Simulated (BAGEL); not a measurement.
# MgO (magnesium oxide) at HF/aug-cc-pVTZ (density fitting with qzvpp-jkfit)

What is the vertical electron affinity of MgO (magnesium oxide) at HF/aug-cc-pVTZ (density fitting with qzvpp-jkfit)? 

The calculation is run with BAGEL 1.2.2.

## Step 1: The structure to begin with

MgO: 2 atoms, total charge 0, spin state singlet. As SMILES, `[O]=[Mg]`. The shape comes from GFN2-xTB, which is rough for such elements, and wasn't checked as a minimum.

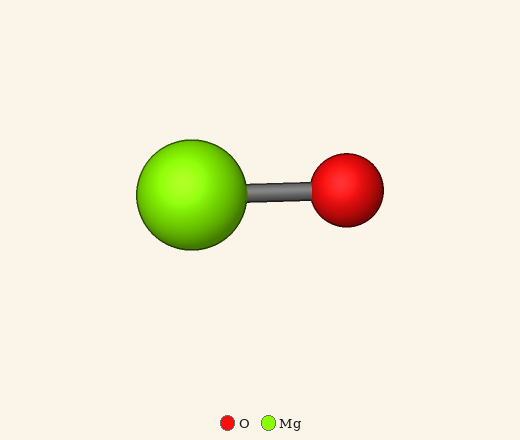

Viewed from a chosen angle; oxygen red, magnesium green.

## Step 2: A single-point energy at HF/aug-cc-pVTZ (density fitting with qzvpp-jkfit)

File job.json:

```json
{ "bagel": [

{
  "title": "molecule",
  "basis": "aug-cc-pvtz.json",
  "df_basis": "qzvpp-jkfit",
  "angstrom": true,
  "geometry": [
    { "atom": "O", "xyz": [       0.000000,       0.000000,       0.000000 ] },
    { "atom": "Mg", "xyz": [       0.000000,       0.000000,       1.641970 ] }
  ]
},

{
  "title": "hf"
},

{
  "title": "print",
  "file": "orbitals.molden",
  "orbitals": true
}

]}
```

The basis set aug-cc-pVTZ is read from a file made from the Basis Set Exchange's data (not shown).

Command:

```
$ BAGEL_NUM_THREADS=1 BAGEL job.json > job.out
```

Output:

```text
* using 1 threads per process

  ===============================================================
  ===============================================================

  *** Geometry ***

  { "atom" : "O", "xyz" : [      0.000000,      0.000000,      0.000000 ] },
  { "atom" : "Mg", "xyz" : [      0.000000,      0.000000,      3.102874 ] },

  Number of auxiliary basis functions:      189

  Since a DF basis is specified, we compute 2- and 3-index integrals:
    o Being stored without compression. Storage requirement is 0.014 GB

  Number of basis functions:       96
  Number of electrons      :       20

    * METHOD: MOLECULE                             0.05

  *** RHF ***

  === Nuclear Repulsion ===
    30.9390623607

      * DIIS with orbital gradients will be used.

  === RHF iteration (aug-cc-pvtz.json) ===
      0       -273.90757971          0.03412284           0.01
      1       -268.47570064          0.12122382           0.01
      2       -274.36559802          0.00308421           0.01
      3       -274.37398699          0.00148815           0.01
      4       -274.37531180          0.00053058           0.01
      5       -274.37573680          0.00066440           0.01
      6       -274.37621412          0.00025120           0.01
      7       -274.37627596          0.00001718           0.01
      8       -274.37627619          0.00001018           0.01
      9       -274.37627622          0.00000073           0.01
     10       -274.37627622          0.00000024           0.01
     11       -274.37627622          0.00000003           0.01
     12       -274.37627622          0.00000001           0.01
     13       -274.37627622          0.00000000           0.01
    * SCF iteration converged.

    * Permanent dipole moment:
           (    0.000000,     0.000000,    -3.636416) a.u.

    * METHOD: HF                                   0.20

    * METHOD: PRINT                                0.02

  ===============================================================
```

Run time: 0.5 s. Hardware: 1 thread of Arm Neoverse V2, shared host.

## Step 3: The doublet anion

File hf.json:

```json
{ "bagel" : [

{
  "title" : "molecule",
  "basis" : "aug-cc-pvtz.json",
  "df_basis" : "qzvpp-jkfit",
  "angstrom" : "true",
  "geometry" : [
    { "atom" : "O", "xyz" : [    0.000000,    0.000000,    0.000000 ] },
    { "atom" : "Mg", "xyz" : [    0.000000,    0.000000,    1.641970 ] }
  ]
},
{ "title" : "uhf", "charge" : -1, "nopen" : 1 },
{ "title" : "print", "file" : "orbitals.molden", "orbitals" : "true" }

]}
```

The basis set aug-cc-pVTZ is read from a file made from the Basis Set Exchange's data (not shown).

Command:

```
$ BAGEL_NUM_THREADS=1 BAGEL hf.json > hf.out
```

Output:

```text
* using 1 threads per process

  ===============================================================
  ===============================================================

  *** Geometry ***

  { "atom" : "O", "xyz" : [      0.000000,      0.000000,      0.000000 ] },
  { "atom" : "Mg", "xyz" : [      0.000000,      0.000000,      3.102874 ] },

  Number of auxiliary basis functions:      189

  Since a DF basis is specified, we compute 2- and 3-index integrals:
    o Being stored without compression. Storage requirement is 0.014 GB

  Number of basis functions:       96
  Number of electrons      :       20

    * METHOD: MOLECULE                             0.05

  *** Open-shell HF ***

  === Nuclear Repulsion ===
    30.9390623607

      * DIIS with orbital gradients will be used.

  === UHF iteration (aug-cc-pvtz.json) ===
      0       -273.90541247          0.06779490           0.02
      1       -266.50356393          0.13436289           0.02
      2       -269.21967961          0.12298550           0.02
      3       -274.03733393          0.05339373           0.02
      4       -274.14357638          0.05100246           0.02
      5       -274.16798985          0.05025986           0.02
      6       -274.17580651          0.04988733           0.02
      7       -274.39682949          0.02037392           0.03
      8       -274.43889889          0.00217950           0.02
      9       -274.44086606          0.00124691           0.02
     10       -274.44130566          0.00036864           0.02
     11       -274.44148242          0.00015317           0.02
     12       -274.44157557          0.00009658           0.02
     13       -274.44162533          0.00005020           0.02
     14       -274.44165364          0.00001562           0.02
     15       -274.44166204          0.00000959           0.02
     16       -274.44166740          0.00000923           0.03
     17       -274.44166966          0.00000948           0.02
     18       -274.44166843          0.00000966           0.02
     19       -274.44167612          0.00000956           0.02
     20       -274.44171894          0.00003896           0.02
     21       -274.44172808          0.00006185           0.02
     22       -274.44172630          0.00007477           0.03
     23       -274.44172962          0.00001441           0.02
     24       -274.44172958          0.00002073           0.02
     25       -274.44172974          0.00000612           0.02
     26       -274.44172975          0.00000014           0.02
     27       -274.44172975          0.00000009           0.02
     28       -274.44172975          0.00000012           0.02
     29       -274.44172976          0.00000006           0.02
     30       -274.44172976          0.00000007           0.02
     31       -274.44172976          0.00000006           0.03
     32       -274.44172976          0.00000007           0.03
     33       -274.44172976          0.00000003           0.03
     34       -274.44172976          0.00000001           0.02
    * SCF iteration converged.

    * S^2 (UHF) is 0.7593

    * Permanent dipole moment:
           (    0.000000,     0.000000,    -1.240777) a.u.

    * METHOD: UHF                                  0.91

    * METHOD: PRINT                                0.02

  ===============================================================
```

It took 1.2 s on 1 thread of Arm Neoverse V2, shared host.

## Step 4: What came out

At HF/aug-cc-pVTZ (density fitting with qzvpp-jkfit):

```
                                         quantity          value
                        singlet MgO: total energy  -274.37628 Eh
                       singlet MgO: dipole moment         9.24 D
                         singlet MgO: HOMO energy       -8.92 eV
                         singlet MgO: LUMO energy       -1.39 eV
                       singlet MgO: HOMO–LUMO gap        7.52 eV
                      doublet anion: total energy  -274.44173 Eh
                              doublet anion: ⟨S²⟩          0.759
vertical electron affinity (to the doublet anion)       1.781 eV
```

In words: At fixed nuclei the extra electron is bound by 1.78 eV (172 kJ/mol).
